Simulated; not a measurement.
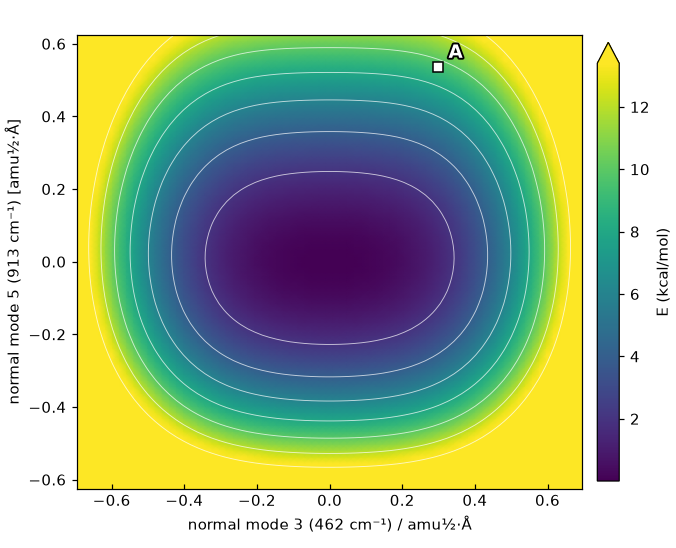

H2NOSi, SMILES N[Si+]=O, charge +1. 
- First axis: normal mode 3 (462 cm⁻¹). Second axis: normal mode 5 (913 cm⁻¹).
- Nothing is relaxed (straight displacements along the two mass-weighted modes).
- The grid has 15 × 15 points; 120 points were computed and 105 follow by symmetry.
- Points are written as (first, second).
- Energies: kcal/mol, counted from the lowest grid point.
- These are results of RKS PBE0-D4/def2-TZVP, not measurements.

In the figure: a smooth colour map with a few white contour lines, one colour for all values above the top of the scale, the point A. Between grid points the surface is interpolated.

**Is A at rest? If not, where is it pushed?**

A, at (0.298 amu½·Å, 0.536 amu½·Å), is not a stationary point. The computed force is 10 kcal/mol for each amu½·Å towards smaller values of normal mode 3 (462 cm⁻¹) and 28 kcal/mol for each amu½·Å towards smaller values of normal mode 5 (913 cm⁻¹).

A run of the calculation behind this (5 atoms in its input) took 4.4 min of wall time on one thread of Intel Xeon Platinum 8375C (Ice Lake). The host was shared, and the program was a development build.
